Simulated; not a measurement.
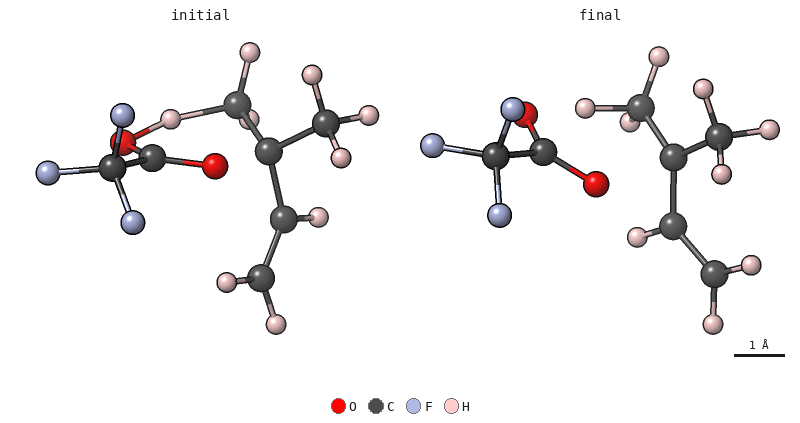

The structure of C$_{7}$H$_{9}$F$_{3}$O$_{2}$ (coarse preliminary run) before (left) and after (right) a saddle-point search, at one scale.

Style: ball-and-stick. Shown from a free direction.

The reaction that was planned forms O1–H13 and breaks O7–C8, C12–H13 (atoms numbered from 1 in input order).

Level of theory: RKS PBE0-D4/def2-SVP.

Question: Summarise the run.

Answer: The search converged after 59 steps with a largest force component of 0.00085 eV/Å and a curvature of −6.15 eV/Å² along the mode that it followed. An H atom moves most after the best rigid fit: 2.52 Å. Largest moves by element: H 2.52 Å, C 1.09 Å, F 0.68 Å, O 0.62 Å. Near-neighbour distances that change, for instance: C–O 1.648 → 2.257 Å, C–H 1.388 → 1.227 Å, H–O 1.291 → 1.448 Å, C–C 1.492 → 1.423 Å. Among the angles between lasting bonds that change: C–C–C 112.4° → 120.5°, H–C–H 112.5° → 104.8°, H–C–H 109.3° → 103.1°.

The run behind this (21 atoms in its input) took 2.3 min (wall time) on one NVIDIA H100 GPU, with 11 threads (processor not recorded). The program was a development build.
